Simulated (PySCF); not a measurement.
Single-point calculation of GaF

System: GaF, SMILES [F][Ga].
Method: CCSDT(Q)/STO-3G, RHF (PySCF 2.14.0).

The run did not end well. The geometry comes from this level: GFN2-xTB.

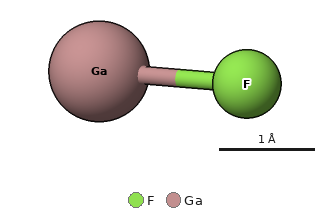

Fig. 1: The input geometry (ball-and-stick view, seen at a tilt). Sticks mark near contacts. Bond lengths as drawn: F–Ga 1.80 Å.

### The input (run.py)
```python
from pyscf import gto, scf, cc

mol = gto.M(
    atom=[
    ('F', (0.000000, 0.000000, 0.000000)),
    ('Ga', (0.000000, 0.000000, 1.799150)),
],
    verbose=3,
    max_memory=1860,
    basis='sto-3g',
)

mf = scf.RHF(mol)
mf.conv_tol = 1e-10
mf.kernel()
if not mf.converged:
    mf = mf.newton().run(mf.mo_coeff, mf.mo_occ)

mycc = cc.CCSDT(mf, frozen=10)
mycc.kernel()
e_bracket, e_q = mycc.ccsdt_q()
etot = mycc.e_tot + e_q
print('E(%s) = %.9f' % ('CCSDT(Q)', etot))
```

Hardware: 1 thread of Arm Neoverse V1, 24 GiB of memory available, shared host.

Run as:
```bash
OMP_NUM_THREADS=1 python run.py
```

### Log
```
SCF not converged.
SCF energy = -1998.85658177225
converged SCF energy = -1998.86335065269
_make_eris_incore_RCCSDT

WARN: A large `blksize` is being used, which may cause large memory consumption
      for storing contraction intermediates. If memory is sufficient, consider using
      `pyscf.cc.rccsdt_highm.RCCSDT` instead.

RCCSDT not converged
E(RCCSDT) = -1998.9514333001   E_corr = -0.08808264740797578
E_corr(same-spin) = -0.0224039881263231
E_corr(oppo-spin) = -0.0656786592816526
_make_eris_incore_RCCSDT
E(CCSDT(Q)) = -1998.956529377
```

### Outcome

- outcome: not converged
- total energy: −1998.956529 hartree
- SCF energy: −1998.863351 hartree
- correlation energy: −0.093179 hartree
- basis functions: 23
- T1 diagnostic: 0.108
- HOMO of the SCF reference: −6.43 eV
- LUMO of the SCF reference: 5.43 eV
- wall time: 6 s
- peak memory: 0.12 GiB

The run did not converge. Its last values are not results. The record of the run, not the program, notes: large T1 diagnostic.
